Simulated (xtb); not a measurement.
## Calculation of the molecule and its ions, with input and output: CH$_{7}$OSbSi (part 2 of 2)

CH$_{7}$OSbSi; GFN1-xTB, ALPB solvent ether (xtb 6.7.1). The run did not end well. The geometry was optimised with GFN2-xTB.

Geometry of the input (Å):
```
C  0.8337  1.9890  -0.5528
O  0.5772  0.7226  -0.0426
Sb -1.2662  0.2642  0.6120
Si -0.3666  -2.1174  0.7264
H  0.2360  2.1979  -1.4455
H  0.6461  2.7786  0.1817
H  1.8895  2.0180  -0.8289
H  -1.8803  -0.0391  -0.9832
H  0.3046  -2.5872  -0.4854
H  0.5705  -2.2474  1.8447
H  -1.4791  -3.0362  0.9942
```

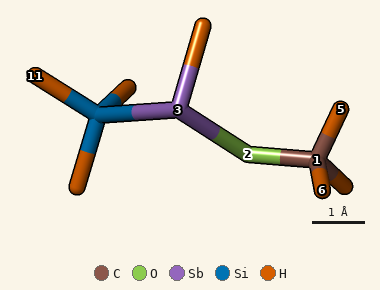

*The input geometry (stick view, seen at a tilt; atoms are numbered from 1 in the order of the input). Sticks mark near contacts.*

Output, continued
```
  68   -231.8107431 -0.656080E+01  0.529E+01    0.29       1.0  T
  69   -116.7490226  0.115062E+03  0.391E+01    1.95       1.0  T
  70    -56.5713494  0.601777E+02  0.303E+01    0.61       1.0  T
  71   -143.8361495 -0.872648E+02  0.321E+01    1.71       1.0  T
  72   -140.4443745  0.339178E+01  0.330E+01    2.24       1.0  T
  73    -87.7244916  0.527199E+02  0.291E+01    1.29       1.0  T
  74    -24.1299845  0.635945E+02  0.204E+01    0.47       1.0  T
  75   -240.4682651 -0.216338E+03  0.591E+01    2.06       1.0  T
  76   -239.8267818  0.641483E+00  0.531E+01    2.12       1.0  T
  77   -239.8418628 -0.150810E-01  0.529E+01    2.11       1.0  T
  78   -234.2003308  0.564153E+01  0.490E+01    2.20       1.0  T
  79   -156.2408086  0.779595E+02  0.400E+01    2.28       1.0  T
  80    -14.6575493  0.141583E+03  0.123E+01    0.24       1.0  T
  81   -237.8620117 -0.223204E+03  0.732E+01    0.08       1.0  T
  82   -108.4099155  0.129452E+03  0.355E+01    2.25       1.0  T
  83    -55.4028730  0.530070E+02  0.260E+01    0.31       1.0  T
  84   -136.7815310 -0.813787E+02  0.298E+01    0.89       1.0  T
  85    -15.3600300  0.121422E+03  0.540E+00    0.51       1.0  T
  86    -16.4045476 -0.104452E+01  0.674E+00    0.38       1.0  T
  87    -15.1953952  0.120915E+01  0.250E+00    0.51       1.0  T
  88    -15.0842620  0.111133E+00  0.330E+00    0.35       1.0  T
  89    -16.6187375 -0.153448E+01  0.116E+01    0.39       1.0  T
  90   -137.9769955 -0.121358E+03  0.374E+01    0.70       1.0  T
  91    -15.3733980  0.122604E+03  0.582E+00    0.57       1.0  T
  92    -15.1514571  0.221941E+00  0.267E+00    0.38       1.0  T
  93    -15.3198203 -0.168363E+00  0.299E+00    0.35       1.0  T
  94   -130.5667400 -0.115247E+03  0.294E+01    0.64       1.0  T
  95   -122.4413599  0.812538E+01  0.282E+01    0.71       1.0  T
  96   -195.8556780 -0.734143E+02  0.326E+01    0.69       1.0  T
  97    -67.2119739  0.128644E+03  0.205E+01    0.65       1.0  T
  98   -237.5682445 -0.170356E+03  0.321E+01    1.19       1.0  T
  99   -205.1836143  0.323846E+02  0.327E+01    0.73       1.0  T
 100   -189.2343938  0.159492E+02  0.322E+01    0.72       1.0  T
 101   -214.2555055 -0.250211E+02  0.329E+01    0.75       1.0  T
 102   -202.1907408  0.120648E+02  0.327E+01    0.75       1.0  T
 103   -201.1772898  0.101345E+01  0.327E+01    0.74       1.0  T
 104   -150.2357079  0.509416E+02  0.303E+01    0.71       1.0  T
 105   -199.8679916 -0.496323E+02  0.327E+01    0.77       1.0  T
 106   -115.0807175  0.847873E+02  0.274E+01    0.88       1.0  T
 107   -232.5530920 -0.117472E+03  0.326E+01    1.08       1.0  T
 108   -175.8846858  0.566684E+02  0.316E+01    0.71       1.0  T
 109   -196.9180533 -0.210334E+02  0.325E+01    0.75       1.0  T
 110   -198.7676952 -0.184964E+01  0.326E+01    0.75       1.0  T
 111   -198.2974884  0.470207E+00  0.326E+01    0.75       1.0  T
 112   -196.3244179  0.197307E+01  0.325E+01    0.74       1.0  T
 113   -191.7652654  0.455915E+01  0.324E+01    0.73       1.0  T
 114   -187.5919056  0.417336E+01  0.322E+01    0.73       1.0  T
 115   -190.6169796 -0.302507E+01  0.323E+01    0.74       1.0  T
 116   -190.3903811  0.226599E+00  0.323E+01    0.74       1.0  T
 117   -187.9798701  0.241051E+01  0.322E+01    0.73       1.0  T
 118   -183.3891938  0.459068E+01  0.321E+01    0.71       1.0  T
 119   -168.6634635  0.147257E+02  0.314E+01    0.70       1.0  T
 120   -158.7018840  0.996158E+01  0.309E+01    0.70       1.0  T
 121   -145.3991025  0.133028E+02  0.301E+01    0.74       1.0  T
 122    -84.4937433  0.609054E+02  0.231E+01    0.47       1.0  T
 123   -135.7424742 -0.512487E+02  0.295E+01    0.77       1.0  T
 124    -15.6331822  0.120109E+03  0.669E+00    0.65       1.0  T
 125   -189.7653136 -0.174132E+03  0.333E+01    0.45       1.0  T
 126    -14.9557738  0.174810E+03  0.403E+00    0.63       1.0  T
 127   -239.0900445 -0.224134E+03  0.537E+01    2.02       1.0  T
 128   -196.9335567  0.421565E+02  0.343E+01    0.38       1.0  T
 129    -15.3457925  0.181588E+03  0.352E+00    0.60       1.0  T
 130    -23.3331430 -0.798735E+01  0.989E+00    0.58       1.0  T
 131   -230.8392931 -0.207506E+03  0.334E+01    0.72       1.0  T
 132    -15.3391439  0.215500E+03  0.731E+00    0.34       1.0  T
 133    -15.2672725  0.718714E-01  0.560E+00    0.35       1.0  T
 134    -15.2896183 -0.223458E-01  0.231E+00    0.56       1.0  T
 135   -148.7202221 -0.133431E+03  0.314E+01    0.60       1.0  T
 136    -15.2337086  0.133487E+03  0.421E+00    0.34       1.0  T
 137    -15.2143715  0.193372E-01  0.144E+00    0.42       1.0  T
 138    -15.8958235 -0.681452E+00  0.426E+00    0.27       1.0  T
 139    -53.0646423 -0.371688E+02  0.191E+01    0.53       1.0  T
 140    -15.5494319  0.375152E+02  0.393E+00    0.59       1.0  T
 141   -171.9194979 -0.156370E+03  0.324E+01    0.58       1.0  T
 142    -15.1448318  0.156775E+03  0.235E+00    0.39       1.0  T
 143   -132.6466686 -0.117502E+03  0.371E+01    0.58       1.0  T
 144    -15.6494721  0.116997E+03  0.390E+00    0.66       1.0  T
 145   -217.2538909 -0.201604E+03  0.338E+01    0.56       1.0  T
 146    -16.9706966  0.200283E+03  0.575E+00    0.22       1.0  T
 147   -214.6038935 -0.197633E+03  0.336E+01    0.62       1.0  T
 148    -15.3047255  0.199299E+03  0.253E+00    0.48       1.0  T
 149    -65.8436660 -0.505389E+02  0.217E+01    0.59       1.0  T
 150    -17.3318502  0.485118E+02  0.623E+00    0.27       1.0  T
 151   -220.0148779 -0.202683E+03  0.336E+01    0.62       1.0  T
 152    -15.5943360  0.204421E+03  0.357E+00    0.47       1.0  T
 153   -168.4424567 -0.152848E+03  0.322E+01    0.58       1.0  T
 154    -15.2206127  0.153222E+03  0.168E+00    0.32       1.0  T
 155    -20.0924369 -0.487182E+01  0.766E+00    0.34       1.0  T
 156   -216.5326255 -0.196440E+03  0.336E+01    0.63       1.0  T
 157    -15.4379305  0.201095E+03  0.306E+00    0.48       1.0  T
 158   -156.4378350 -0.141000E+03  0.316E+01    0.59       1.0  T
 159    -15.2344534  0.141203E+03  0.187E+00    0.38       1.0  T
 160   -125.0011414 -0.109767E+03  0.294E+01    0.66       1.0  T
 161    -29.2807886  0.957204E+02  0.116E+01    0.45       1.0  T
 162   -234.4706262 -0.205190E+03  0.331E+01    0.76       1.0  T
 163    -17.0851416  0.217385E+03  0.598E+00    0.30       1.0  T
 164   -212.9216489 -0.195837E+03  0.337E+01    0.59       1.0  T
 165    -15.6273442  0.197294E+03  0.350E+00    0.35       1.0  T
 166   -181.1657926 -0.165538E+03  0.327E+01    0.60       1.0  T
 167    -15.2357731  0.165930E+03  0.131E+00    0.35       1.0  T
 168    -25.3381655 -0.101024E+02  0.103E+01    0.52       1.0  T
 169   -224.7365406 -0.199398E+03  0.336E+01    0.66       1.0  T
 170    -15.2630429  0.209473E+03  0.202E+00    0.43       1.0  T
 171    -45.7329251 -0.304699E+02  0.175E+01    0.49       1.0  T
 172   -141.4955394 -0.957626E+02  0.305E+01    0.67       1.0  T
 173    -18.8929080  0.122603E+03  0.701E+00    0.19       1.0  T
 174   -234.5970938 -0.215704E+03  0.329E+01    0.77       1.0  T
 175   -130.1805871  0.104417E+03  0.295E+01    0.73       1.0  T
 176   -130.5424726 -0.361886E+00  0.295E+01    0.64       1.0  T
 177   -193.7587102 -0.632162E+02  0.329E+01    0.59       1.0  T
 178   -125.1292656  0.686294E+02  0.289E+01    0.71       1.0  T
 179   -199.7510738 -0.746218E+02  0.331E+01    0.60       1.0  T
 180   -121.5235507  0.782275E+02  0.285E+01    0.68       1.0  T
 181   -201.7075161 -0.801840E+02  0.332E+01    0.60       1.0  T
 182    -91.2314222  0.110476E+03  0.246E+01    0.35       1.0  T
 183   -160.0171155 -0.687857E+02  0.314E+01    0.62       1.0  T
 184    -84.8642275  0.751529E+02  0.235E+01    0.37       1.0  T
 185   -154.1417099 -0.692775E+02  0.310E+01    0.63       1.0  T
 186   -134.5865598  0.195552E+02  0.295E+01    0.67       1.0  T
 187   -195.9458328 -0.613593E+02  0.329E+01    0.59       1.0  T
 188   -107.4424687  0.885034E+02  0.265E+01    0.36       1.0  T
 189   -188.7045492 -0.812621E+02  0.328E+01    0.57       1.0  T
 190    -69.7552700  0.118949E+03  0.212E+01    0.58       1.0  T
 191   -174.2481449 -0.104493E+03  0.323E+01    0.56       1.0  T
 192    -23.6529113  0.150595E+03  0.904E+00    0.23       1.0  T
 193   -235.5822913 -0.211929E+03  0.329E+01    0.79       1.0  T
 194    -17.9583607  0.217624E+03  0.677E+00    0.20       1.0  T
 195   -234.9551914 -0.216997E+03  0.332E+01    0.75       1.0  T
 196    -15.8686366  0.219087E+03  0.448E+00    0.47       1.0  T
 197   -200.4989832 -0.184630E+03  0.337E+01    0.47       1.0  T
 198    -15.2621416  0.185237E+03  0.212E+00    0.49       1.0  T
 199   -116.2220801 -0.100960E+03  0.285E+01    0.26       1.0  T
 200    -15.2450725  0.100977E+03  0.267E+00    0.49       1.0  T
 201    -95.3350079 -0.800899E+02  0.258E+01    0.24       1.0  T
 202    -15.7322834  0.796027E+02  0.433E+00    0.60       1.0  T
 203   -205.3197979 -0.189588E+03  0.338E+01    0.50       1.0  T
 204    -16.1043052  0.189215E+03  0.464E+00    0.27       1.0  T
 205   -212.5565268 -0.196452E+03  0.337E+01    0.60       1.0  T
 206    -15.3675942  0.197189E+03  0.257E+00    0.50       1.0  T
 207   -100.8484167 -0.854808E+02  0.266E+01    0.22       1.0  T
 208    -16.0424791  0.848059E+02  0.471E+00    0.43       1.0  T
 209   -210.3842337 -0.194342E+03  0.337E+01    0.55       1.0  T
 210    -16.9290160  0.193455E+03  0.568E+00    0.19       1.0  T
 211   -227.2925008 -0.210363E+03  0.336E+01    0.68       1.0  T
 212    -16.1512739  0.211141E+03  0.470E+00    0.30       1.0  T
 213   -199.4912512 -0.183340E+03  0.334E+01    0.56       1.0  T
 214    -15.4901329  0.184001E+03  0.311E+00    0.45       1.0  T
 215   -151.9310555 -0.136441E+03  0.314E+01    0.56       1.0  T
 216    -16.4585356  0.135473E+03  0.514E+00    0.28       1.0  T
 217   -221.5298206 -0.205071E+03  0.337E+01    0.62       1.0  T
 218    -16.5967669  0.204933E+03  0.529E+00    0.21       1.0  T
 219   -219.6210977 -0.203024E+03  0.337E+01    0.63       1.0  T
 220    -15.6873829  0.203934E+03  0.372E+00    0.38       1.0  T
 221   -158.9942960 -0.143307E+03  0.318E+01    0.55       1.0  T
 222    -16.0173101  0.142977E+03  0.448E+00    0.34       1.0  T
 223   -208.5606320 -0.192543E+03  0.337E+01    0.57       1.0  T
 224    -16.0078203  0.192553E+03  0.439E+00    0.28       1.0  T
 225   -202.4098885 -0.186402E+03  0.335E+01    0.59       1.0  T
 226    -15.4716535  0.186938E+03  0.299E+00    0.46       1.0  T
 227   -133.2603028 -0.117789E+03  0.301E+01    0.56       1.0  T
 228    -24.2266023  0.109034E+03  0.941E+00    0.33       1.0  T
 229   -218.5034360 -0.194277E+03  0.336E+01    0.62       1.0  T
 230    -19.2215081  0.199282E+03  0.728E+00    0.18       1.0  T
 231   -228.8380479 -0.209617E+03  0.334E+01    0.69       1.0  T
 232    -18.0812029  0.210757E+03  0.664E+00    0.16       1.0  T
 233   -228.4815479 -0.210400E+03  0.335E+01    0.68       1.0  T
 234    -16.7891705  0.211692E+03  0.556E+00    0.19       1.0  T
 235   -218.3575875 -0.201568E+03  0.337E+01    0.62       1.0  T
 236    -15.7059285  0.202652E+03  0.377E+00    0.34       1.0  T
 237   -152.0617606 -0.136356E+03  0.313E+01    0.58       1.0  T
 238    -16.6660949  0.135396E+03  0.537E+00    0.23       1.0  T
 239   -223.2373825 -0.206571E+03  0.337E+01    0.64       1.0  T
 240    -16.8639019  0.206373E+03  0.560E+00    0.18       1.0  T
 241   -221.6188316 -0.204755E+03  0.337E+01    0.64       1.0  T
 242    -15.8609021  0.205758E+03  0.415E+00    0.31       1.0  T
 243   -170.3224663 -0.154462E+03  0.323E+01    0.56       1.0  T
 244    -15.7652589  0.154557E+03  0.394E+00    0.37       1.0  T
 245   -183.7319187 -0.167967E+03  0.329E+01    0.53       1.0  T
 246    -16.2118671  0.167520E+03  0.475E+00    0.25       1.0  T
 247   -211.7239889 -0.195512E+03  0.336E+01    0.60       1.0  T
 248    -15.8537450  0.195870E+03  0.407E+00    0.30       1.0  T
 249   -179.4028917 -0.163549E+03  0.327E+01    0.57       1.0  T
 250    -15.7568962  0.163646E+03  0.389E+00    0.36       1.0  T
     SCC iter.                  ...        0 min,  0.188 sec
     gradient                   ...        0 min,  0.004 sec
------------------------------------------------------------------------
empirical EA shift (eV):    4.8455
delta SCC EA (eV):   14.1716
------------------------------------------------------------------------
########################################################################
[ERROR] Program stopped due to fatal error
-3- Calculation terminated
-2- xtb_calculator_singlepoint: Electronic structure method terminated
-1- scf: Self consistent charge iterator did not converge
########################################################################
```

Standard error
```
ERROR STOP
Error termination. Backtrace:
abnormal termination of xtb
```

What the run reported

- outcome: not converged
- electrons treated: 26
- total energy: −14.966417 hartree
- dispersion energy: −0.003762 hartree
- solvation energy: −0.006371 hartree
- basis functions: 42
- hardware: 1 thread of Intel Xeon (Granite Rapids), 128 GiB of memory available, shared host
- peak memory: 0.071 GiB

What went wrong

The run did not converge. Its last values aren't those of a finished run.

Run time: the xtb run behind this (11 atoms in its input) lasted 0.26 s of wall time on one thread of Intel Xeon 6975P-C (Granite Rapids). Command: `xtb mol.json --vea --json --alpb ether | tee mol.out`. The machine was shared with other jobs.
